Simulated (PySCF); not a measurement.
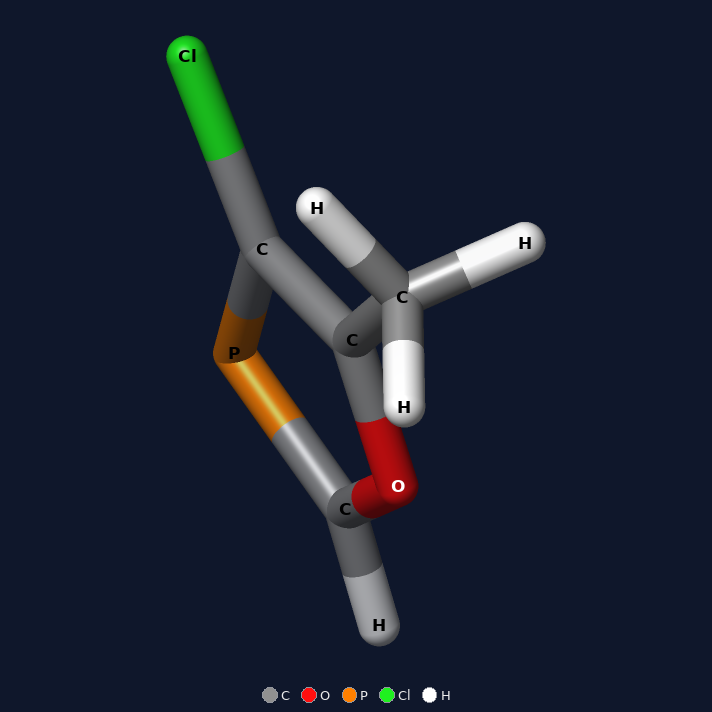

The computed structure is the end point of a GFN2-xTB optimisation. No frequency run is at hand to confirm it as a minimum. Method: PBE0/pcSseg-1, gas phase (PySCF 2.14.0).

### Estimate the dipole moment.

2.06 D.

### Give the LUMO energy (Kohn–Sham orbital) at this level.

−1.07 eV.

### Give the HOMO energy (Kohn–Sham orbital) at this level.

−6.91 eV.

The geometry is semi-empirical. Around P such bond lengths and angles can be off by a tenth of an ångström or more and by several degrees, and values that hang on the shape move with them.

Timing: the PBE0/pcSseg-1 NMR shielding run behind this (11 atoms in its input) took 51 s on one thread (processor not recorded).
